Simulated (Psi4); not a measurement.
## Energy and gradient calculation, with input and output: CH5OSi

CH5OSi, multiplicity 2, computed with BHLYP/aug-cc-pVDZ, UKS (Psi4 1.11).

The geometry comes from this level: GFN2-xTB.

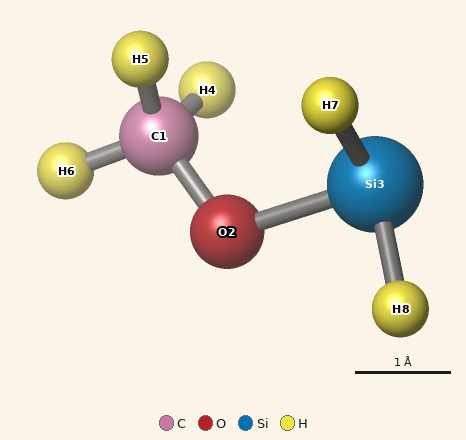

The structure (ball-and-stick view, seen at a tilt; atoms are numbered from 1 in the order of the input).

## Input file (input.dat)
```
memory 1600 MB

molecule m {
  0 2
  C
  O 1 1.341901
  Si 2 1.752847 1 113.6786
  H 1 1.109764 2 112.46118 3 61.29038
  H 1 1.108761 4 105.87854 2 123.56792
  H 1 1.104957 5 107.2771 4 -114.73998
  H 3 1.525644 2 99.05237 1 67.99425
  H 3 1.4973 7 100.43938 2 -95.82714
  symmetry c1
  no_reorient
  no_com
}

set globals {
  basis aug-cc-pVDZ
  reference uks
  puream true
  e_convergence 1e-09
  d_convergence 1e-08
  scf_type pk
  dft_radial_points 99
  dft_spherical_points 590
  maxiter 200
}

E = gradient("bhhlyp")
print_variables()
```

Command:
```bash
psi4 -i input.dat -o output.dat -n 1
```

## Output
```
Psi4 1.11 release

gradient() will perform analytic gradient computation.

   => Loading Basis Set <=

    Name: AUG-CC-PVDZ
    Role: ORBITAL
    Keyword: BASIS

         ---------------------------------------------------------
                                   SCF
                              UKS Reference
                        1 Threads,   1525 MiB Core
         ---------------------------------------------------------

  ==> Geometry <==

    Molecular point group: c1
    Full point group: C1

    Geometry (in Angstrom), charge = 0, multiplicity = 2:

       Center              X                  Y                   Z               Mass
    ------------   -----------------  -----------------  -----------------  -----------------
         C           -0.027674440041     0.788283650691    -1.352992023716    12.000000000000
         O           -0.027674440041     0.788283650691    -0.011091023716    15.994914619570
         SI          -0.027674440041    -0.816995817951     0.692862407248    27.976926534650
         H           -0.927171571905     0.295627042997    -1.776985552393     1.007825032230
         H            0.842655716844     0.251810486267    -1.782029221393     1.007825032230
         H            0.001263291757     1.822885521099    -1.739891945240     1.007825032230
         H            1.369203063904    -1.263549756964     0.272252810044     1.007825032230
         H            0.251012079702    -0.323801591368     2.078864055363     1.007825032230

  Running in c1 symmetry.

  Rotational constants: A =      1.15542  B =      0.20313  C =      0.18592 [cm^-1]
  Rotational constants: A =  34638.60787  B =   6089.65435  C =   5573.59515 [MHz]
  Nuclear repulsion =  109.168244782860413

  Charge       = 0
  Multiplicity = 2
  Electrons    = 33
  Nalpha       = 17
  Nbeta        = 16

  ==> Algorithm <==

  SCF Algorithm Type is PK.
  DIIS enabled.
  MOM disabled.
  Fractional occupation disabled.
  Guess Type is SAD.
  Energy threshold   = 1.00e-09
  Density threshold  = 1.00e-08
  Integral threshold = 1.00e-12

  ==> Primary Basis <==

  Basis Set: AUG-CC-PVDZ
    Blend: AUG-CC-PVDZ
    Number of shells: 54
    Number of basis functions: 118
    Number of Cartesian functions: 124
    Spherical Harmonics?: true
    Max angular momentum: 2

  ==> DFT Potential <==

   => LibXC <=

    Version 7.1.2

   => Composite Functional: BHANDHLYP <=

    BHandHLYP Hyb-GGA Exchange-Correlation Functional

    Defined through Gaussian implementation.

    Deriv               =              1
    GGA                 =           TRUE
    Meta                =          FALSE

    Exchange Hybrid     =           TRUE
    MP2 Hybrid          =          FALSE

   => Exchange Functionals <=

    0.5000         Becke 88

   => Exact (HF) Exchange <=

    0.5000               HF

   => Correlation Functionals <=

    1.0000   Lee, Yang & Parr

   => LibXC Density Thresholds  <==

    XC_HYB_GGA_XC_BHANDHLYP:  1.00E-15

   => Molecular Quadrature <=

    Radial Scheme          =       TREUTLER
    Pruning Scheme         =           NONE
    Nuclear Scheme         =       TREUTLER

    Blocking Scheme        =         OCTREE
    BS radius alpha        =              1
    Pruning alpha          =              1
    Radial Points          =             99
    Spherical Points       =            590
    Total Points           =         447998
    Total Blocks           =           3221
    Max Points             =            256
    Max Functions          =            118
    Weights Tolerance      =       1.00E-15

  ==> Integral Setup <==

  Using in-core PK algorithm.
   Calculation information:
      Number of atoms:                   8
      Number of AO shells:              54
      Number of primitives:            138
      Number of atomic orbitals:       124
      Number of basis functions:       118

      Integral cutoff                 1.00e-12
      Number of threads:                 1

  Performing in-core PK
  Using 49301462 doubles for integral storage.
  We computed 1102664 shell quartets total.
  Whereas there are 1103355 unique shell quartets.

  ==> DiskJK: Disk-Based J/K Matrices <==

    J tasked:                  Yes
    K tasked:                  Yes
    wK tasked:                  No
    Memory [MiB]:             1029
    Schwarz Cutoff:          1E-12

  Cached 7.7% of DFT collocation blocks in 0.110 [GiB].

  Minimum eigenvalue in the overlap matrix is 3.7002443938E-04.
  Reciprocal condition number of the overlap matrix is 3.5375385693E-05.
    Using symmetric orthogonalization.

  ==> Pre-Iterations <==

  SCF Guess: Superposition of Atomic Densities via on-the-fly atomic UHF (no occupation information).

   -------------------------
    Irrep   Nso     Nmo
   -------------------------
     A        118     118
   -------------------------
    Total     118     118
   -------------------------

  ==> Iterations <==

                        Total Energy        Delta E     RMS |[F,P]|

   @UKS iter SAD:  -405.10990937829109   -4.05110e+02   0.00000e+00
   @UKS iter   1:  -405.52861012379532   -4.18701e-01   5.28033e-03 DIIS/ADIIS
   @UKS iter   2:  -405.32983606425330    1.98774e-01   7.90695e-03 DIIS/ADIIS
   @UKS iter   3:  -405.71482155715506   -3.84985e-01   1.00642e-03 DIIS/ADIIS
   @UKS iter   4:  -405.72030116256133   -5.47961e-03   3.06412e-04 DIIS/ADIIS
   @UKS iter   5:  -405.72104126024885   -7.40098e-04   5.88778e-05 DIIS
   @UKS iter   6:  -405.72109797228910   -5.67120e-05   1.81348e-05 DIIS
   @UKS iter   7:  -405.72110955559435   -1.15833e-05   7.99639e-06 DIIS
   @UKS iter   8:  -405.72111162939655   -2.07380e-06   3.16300e-06 DIIS
   @UKS iter   9:  -405.72111195073620   -3.21340e-07   9.85019e-07 DIIS
   @UKS iter  10:  -405.72111198394828   -3.32121e-08   3.63302e-07 DIIS
   @UKS iter  11:  -405.72111198827503   -4.32675e-09   1.33640e-07 DIIS
   @UKS iter  12:  -405.72111198892372   -6.48697e-10   3.94272e-08 DIIS
   @UKS iter  13:  -405.72111198897608   -5.23528e-11   1.16733e-08 DIIS
   @UKS iter  14:  -405.72111198898074   -4.66116e-12   4.32463e-09 DIIS
  Energy and wave function converged.

  ==> Post-Iterations <==

   Electrons on quadrature grid:
      Nalpha   =   16.9999999321 ; deviation = -6.792e-08
      Nbeta    =   15.9999997921 ; deviation = -2.079e-07
      Ntotal   =   32.9999997242 ; deviation = -2.758e-07

   @Spin Contamination Metric:   3.945177225E-03
   @S^2 Expected:                7.500000000E-01
   @S^2 Observed:                7.539451772E-01
   @S   Expected:                5.000000000E-01
   @S   Observed:                5.000000000E-01

    Orbital Energies [Eh]
    ---------------------

    Alpha Occupied:

       1A    -67.205247     2A    -19.700295     3A    -10.637102
       4A     -5.653967     5A     -3.920169     6A     -3.916164
       7A     -3.914360     8A     -1.173141     9A     -0.772661
      10A     -0.631524    11A     -0.538080    12A     -0.529986
      13A     -0.505786    14A     -0.400111    15A     -0.385235
      16A     -0.358173    17A     -0.295820

    Alpha Virtual:

      18A      0.006598    19A      0.011985    20A      0.028057
      21A      0.034822    22A      0.039696    23A      0.046043
      24A      0.059528    25A      0.063962    26A      0.086036
      27A      0.097652    28A      0.107484    29A      0.116153
      30A      0.121481    31A      0.139163    32A      0.144520
      33A      0.154171    34A      0.177536    35A      0.180162
      36A      0.194742    37A      0.219771    38A      0.244586
      39A      0.252550    40A      0.257647    41A      0.272244
      42A      0.275773    43A      0.304403    44A      0.320990
      45A      0.330578    46A      0.337375    47A      0.347246
      48A      0.369785    49A      0.373725    50A      0.396738
      51A      0.398532    52A      0.425539    53A      0.434728
      54A      0.455229    55A      0.469256    56A      0.483907
      57A      0.500476    58A      0.506409    59A      0.515610
      60A      0.536604    61A      0.549606    62A      0.568360
      63A      0.582453    64A      0.604870    65A      0.623089
      66A      0.637868    67A      0.642722    68A      0.662376
      69A      0.688221    70A      0.695774    71A      0.714681
      72A      0.743088    73A      0.845492    74A      0.849784
      75A      0.860360    76A      0.869115    77A      0.913049
      78A      0.971690    79A      1.049763    80A      1.078678
      81A      1.111570    82A      1.179144    83A      1.215416
      84A      1.222318    85A      1.295388    86A      1.310493
      87A      1.395115    88A      1.469425    89A      1.590621
      90A      1.608256    91A      1.626146    92A      1.674763
      93A      1.698352    94A      1.727236    95A      1.774538
      96A      1.848783    97A      1.863754    98A      1.891581
      99A      1.980871   100A      1.992041   101A      2.012032
     102A      2.034715   103A      2.059871   104A      2.080365
     105A      2.176696   106A      2.279240   107A      2.307761
     108A      2.422528   109A      2.486711   110A      2.561268
     111A      2.686803   112A      2.765464   113A      2.980125
     114A      3.510152   115A      3.518670   116A      3.568623
     117A      3.711394   118A      3.730101

    Beta Occupied:

       1A    -67.201401     2A    -19.696296     3A    -10.637212
       4A     -5.648594     5A     -3.913944     6A     -3.912174
       7A     -3.907773     8A     -1.163921     9A     -0.770768
      10A     -0.614393    11A     -0.528595    12A     -0.526085
      13A     -0.489929    14A     -0.386719    15A     -0.370520
      16A     -0.343157

    Beta Virtual:

      17A     -0.095889    18A      0.009575    19A      0.015440
      20A      0.030225    21A      0.036427    22A      0.041937
      23A      0.052442    24A      0.061975    25A      0.064262
      26A      0.090775    27A      0.099282    28A      0.114943
      29A      0.121647    30A      0.126656    31A      0.139792
      32A      0.151488    33A      0.155154    34A      0.178718
      35A      0.185527    36A      0.196875    37A      0.222225
      38A      0.251366    39A      0.255664    40A      0.261685
      41A      0.275967    42A      0.277249    43A      0.309311
      44A      0.323552    45A      0.332645    46A      0.338470
      47A      0.348783    48A      0.372070    49A      0.374156
      50A      0.400578    51A      0.401498    52A      0.427261
      53A      0.440065    54A      0.457633    55A      0.470196
      56A      0.489304    57A      0.503226    58A      0.509630
      59A      0.518302    60A      0.537699    61A      0.554403
      62A      0.571347    63A      0.589160    64A      0.607001
      65A      0.628693    66A      0.641631    67A      0.653694
      68A      0.668362    69A      0.693980    70A      0.696706
      71A      0.724949    72A      0.747942    73A      0.847607
      74A      0.852322    75A      0.867964    76A      0.875107
      77A      0.918486    78A      0.972146    79A      1.055987
      80A      1.081528    81A      1.117677    82A      1.184957
      83A      1.224299    84A      1.227396    85A      1.297341
      86A      1.311423    87A      1.398657    88A      1.471055
      89A      1.592715    90A      1.611618    91A      1.630185
      92A      1.684074    93A      1.700133    94A      1.727556
      95A      1.779951    96A      1.856611    97A      1.873086
      98A      1.899446    99A      1.981738   100A      1.994633
     101A      2.014401   102A      2.039185   103A      2.060790
     104A      2.083901   105A      2.185116   106A      2.280169
     107A      2.310845   108A      2.422727   109A      2.487137
     110A      2.562254   111A      2.687021   112A      2.765761
     113A      2.982880   114A      3.519357   115A      3.527399
     116A      3.574697   117A      3.715178   118A      3.734463

    Final Occupation by Irrep:
              A
    DOCC [    16 ]
    SOCC [     1 ]
    NA   [    17 ]
    NB   [    16 ]

  @UKS Final Energy:  -405.72111198898074

   => Energetics <=

    Nuclear Repulsion Energy =            109.1682447828604126
    One-Electron Energy =                -775.5276751660258014
    Two-Electron Energy =                 279.6028343958648748
    DFT Exchange-Correlation Energy =     -18.9645160016801846
    Empirical Dispersion Energy =           0.0000000000000000
    VV10 Nonlocal Energy =                  0.0000000000000000
    Total Energy =                       -405.7211119889807378

  UHF NO Occupations:
  HONO-2 :   15  A 1.9995429
  HONO-1 :   16  A 1.9987793
  HONO-0 :   17  A 1.0000000
  LUNO+0 :   18  A 0.0012207
  LUNO+1 :   19  A 0.0004571
  LUNO+2 :   20  A 0.0002431
  LUNO+3 :   21  A 0.0000259

Computation Completed

Properties will be evaluated at   0.000000,   0.000000,   0.000000 [a0]

Properties computed using the SCF density matrix

 Multipole Moments:

 ------------------------------------------------------------------------------------
     Multipole            Electronic (a.u.)      Nuclear  (a.u.)        Total (a.u.)
 ------------------------------------------------------------------------------------

 L = 1.  Multiply by 2.5417464519 to convert [e a0] to [Debye]
 Dipole X            :         -1.6301688            1.4401192           -0.1900496
 Dipole Y            :         -1.2414015            0.7199882           -0.5214133
 Dipole Z            :          2.4791646           -2.7484110           -0.2692465
 Magnitude           :                                                    0.6168341

 ------------------------------------------------------------------------------------

	total time  =        101 seconds =       1.68 minutes

         ------------------------------------------------------------
                                   SCF GRAD
         ------------------------------------------------------------

  ==> Geometry <==

    Molecular point group: c1
    Full point group: C1

    Geometry (in Angstrom), charge = 0, multiplicity = 2:

       Center              X                  Y                   Z               Mass
    ------------   -----------------  -----------------  -----------------  -----------------
         C           -0.027674440041     0.788283650691    -1.352992023716    12.000000000000
         O           -0.027674440041     0.788283650691    -0.011091023716    15.994914619570
         SI          -0.027674440041    -0.816995817951     0.692862407248    27.976926534650
         H           -0.927171571905     0.295627042997    -1.776985552393     1.007825032230
         H            0.842655716844     0.251810486267    -1.782029221393     1.007825032230
         H            0.001263291757     1.822885521099    -1.739891945240     1.007825032230
         H            1.369203063904    -1.263549756964     0.272252810044     1.007825032230
         H            0.251012079702    -0.323801591368     2.078864055363     1.007825032230

  Nuclear repulsion =  109.168244782860413

  ==> Basis Set <==

  Basis Set: AUG-CC-PVDZ
    Blend: AUG-CC-PVDZ
    Number of shells: 54
    Number of basis functions: 118
    Number of Cartesian functions: 124
    Spherical Harmonics?: true
    Max angular momentum: 2

  ==> DirectJKGrad: Integral-Direct SCF Gradients <==

    Gradient:                    1
    J tasked:                  Yes
    K tasked:                  Yes
    wK tasked:                  No
    Integrals threads:           1
    Schwarz Cutoff:          1E-12

  ==> DFT Potential <==

   => LibXC <=

    Version 7.1.2

   => Composite Functional: BHANDHLYP <=

    BHandHLYP Hyb-GGA Exchange-Correlation Functional

    Defined through Gaussian implementation.

    Deriv               =              1
    GGA                 =           TRUE
    Meta                =          FALSE

    Exchange Hybrid     =           TRUE
    MP2 Hybrid          =          FALSE

   => Exchange Functionals <=

    0.5000         Becke 88

   => Exact (HF) Exchange <=

    0.5000               HF

   => Correlation Functionals <=

    1.0000   Lee, Yang & Parr

   => LibXC Density Thresholds  <==

    XC_HYB_GGA_XC_BHANDHLYP:  1.00E-15

   => Molecular Quadrature <=

    Radial Scheme          =       TREUTLER
    Pruning Scheme         =           NONE
    Nuclear Scheme         =       TREUTLER

    Blocking Scheme        =         OCTREE
    BS radius alpha        =              1
    Pruning alpha          =              1
    Radial Points          =             99
    Spherical Points       =            590
    Total Points           =         447998
    Total Blocks           =           3221
    Max Points             =            256
    Max Functions          =            118
    Weights Tolerance      =       1.00E-15

  -Total Gradient:
     Atom            X                  Y                   Z
    ------   -----------------  -----------------  -----------------
       1        0.000645945954    -0.006204260455     0.061879807568
       2        0.012208557717     0.032889089489    -0.048906072744
       3       -0.035974870909    -0.045129316192    -0.007331747587
       4       -0.004444141465    -0.006229615573    -0.000463739233
       5        0.002770285367    -0.003992651445    -0.001797656756
       6        0.000610798692     0.007334387085    -0.002588704965
       7        0.012506346662     0.010867057481     0.004550524013
       8        0.011678237075     0.010460890271    -0.005344679553

	total time  =         36 seconds =       0.60 minutes

  Variable Map:
  ----------------------------------------------------------------------------
  "CURRENT ENERGY"              =>    -405.721111988981
  "CURRENT REFERENCE ENERGY"    =>    -405.721111988981
  "DD SOLVATION ENERGY"         =>       0.000000000000
  "DFT FUNCTIONAL TOTAL ENERGY" =>    -405.721111988981
  "DFT TOTAL ENERGY"            =>    -405.721111988981
  "DFT VV10 ENERGY"             =>       0.000000000000
  "DFT XC ENERGY"               =>     -18.964516001680
  "GRID ELECTRONS ALPHA"        =>      16.999999932084
  "GRID ELECTRONS BETA"         =>      15.999999792087
  "GRID ELECTRONS TOTAL"        =>      32.999999724170
  "NUCLEAR REPULSION ENERGY"    =>     109.168244782860
  "ONE-ELECTRON ENERGY"         =>    -775.527675166026
  "PCM POLARIZATION ENERGY"     =>       0.000000000000
  "PE ENERGY"                   =>       0.000000000000
  "SCF ITERATION ENERGY"        =>    -405.721111988981
  "SCF ITERATIONS"              =>      14.000000000000
  "SCF TOTAL ENERGY"            =>    -405.721111988981
  "TWO-ELECTRON ENERGY"         =>     279.602834395865
  "XC GRID RADIAL POINTS"       =>      99.000000000000
  "XC GRID SPHERICAL POINTS"    =>     590.000000000000
  "XC GRID TOTAL POINTS"        =>  447998.000000000000

  Array Variable Map:
  ----------------------------------------------------------------------------
  "CURRENT DIPOLE"              =>      -0.190049603629 ... -0.269246480944 1 by 3
  "CURRENT GRADIENT"            =>       0.000645945954 ... -0.005344679553 8 by 3
  "DFT TOTAL GRADIENT"          =>       0.000645945954 ... -0.005344679553 8 by 3
  "SCF DIPOLE"                  =>      -0.190049603629 ... -0.269246480944 1 by 3
  "SCF TOTAL ENERGIES"          =>    -405.109909378291 ... -405.721111988981 1 by 15
  "SCF TOTAL GRADIENT"          =>       0.000645945954 ... -0.005344679553 8 by 3

    Psi4 run time: 0:02:17.25
```

## Results in brief

| quantity | value |
| --- | --- |
| outcome | converged |
| total energy | −405.721112 hartree |
| basis functions | 118 |
| largest force | 3.198 eV/Å |
| ⟨S²⟩ | 0.754 |
| dipole moment | 1.57 D |
| hardware | 1 thread of Intel Xeon @ 2.70GHz, 189 GiB of memory available, shared host |
| wall time | 2.3 min |
| peak memory | 0.8 GiB |
